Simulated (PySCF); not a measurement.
## Electronic structure of C4H8BClSi in real space

The calculation's input:

```
{"job": {"kind": "uv", "xc": "PBE0", "basis": "def2-SVPD", "nstates": 8, "ntriplets": 3}, "charge": 0, "multiplicity": 1}
Si     2.035384     0.120705     0.010511
C      0.328553    -0.522249    -0.578905
B     -0.458982     0.646407    -1.261363
C     -1.583087     1.015373    -0.284811
C     -1.570991     0.127740     0.719470
Cl    -2.641518     0.118963     2.068442
C     -0.532066    -0.936893     0.626554
H      2.854343     0.495710    -1.141755
H      1.861241     1.266420     0.905205
H      2.691076    -0.967392     0.747050
H      0.538486    -1.375882    -1.225057
H     -0.225753     1.136733    -2.293768
H     -2.309004     1.811911    -0.328074
H     -1.011912    -1.903155     0.448813
H      0.019816    -1.026403     1.565776
```

Command:

```sh
OMP_NUM_THREADS=1 python probes_run.py task.json out
```

Geometry: GFN2-xTB.

Computed with PySCF, PBE0/def2-SVPD, SCF density, gas phase.

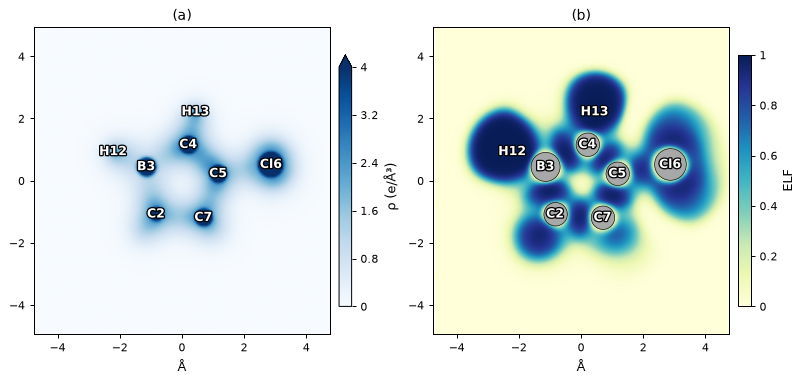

Figure 1. (a) total electron density; (b) ELF on the plane of atoms C4, C5 and C7. Grey discs cover the atomic cores in the ELF map.

### Describe what can be read from this map.

Atoms in the plane: C, B, Cl and H.
C–C (1.34 Å): ρ at the midpoint is about 2.3 e/Å³; the ELF peaks at about 0.95 between the atoms: a short, multiple covalent bond.
C–B (1.53 Å): ρ at the midpoint is about 1.5 e/Å³; the ELF peaks at about 0.95 between the atoms: localised, covalent bonding.
C–Cl (1.72 Å): the density is about 1.5 e/Å³ at the midpoint; the ELF peaks at about 0.90 between the atoms: a shared electron pair.
C–H (1.08 Å): ρ at the midpoint is about 2 e/Å³; the ELF climbs to about 1 towards the hydrogen, as it does in any bond to H (an ordinary covalent bond to hydrogen).
C–C (1.49 Å): the density is about 1.8 e/Å³ at the midpoint; the ELF peaks at about 0.95 between the atoms: a shared electron pair.
The ELF also peaks beside Cl6, away from the bonds: lone-pair regions.

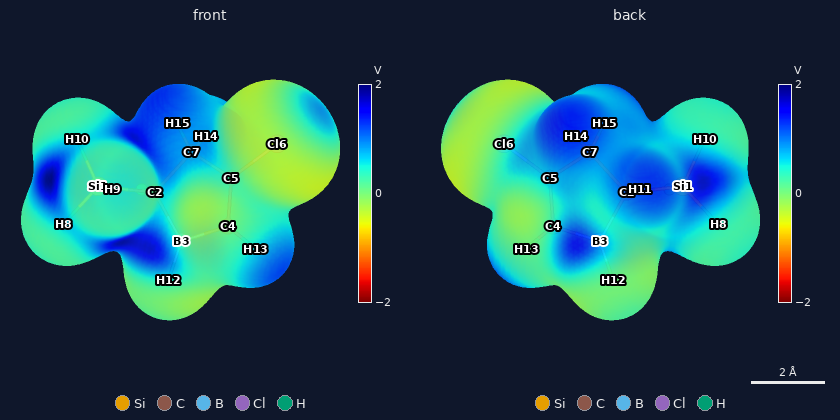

Figure 2. The molecular electrostatic potential painted on the density surface at 0.004 e/bohr³, seen from the front and from behind; the colour scale runs from red (negative) to blue (positive).

### Which sites attract a positive test charge, and which a negative one?

A positive charge is drawn to the negative regions and a negative charge to the positive ones. The most negative region (about −0.4 V) lies over Cl6, the most positive (about +1.8 V) over Si1. Cl6 shows a σ-hole: about +0.9 V at the tip opposite its bond, against about −0.3 V on its flanks.

### What dipole moment does the calculation give?

Its dipole moment is 1.05 D.

Timing: the TDDFT PBE0/def2-SVPD run behind this (15 atoms in its input) took 52 s of wall time on one thread of Arm Neoverse V1, with a peak memory of 0.89 GiB. The host was shared with other jobs, which can slow a run.
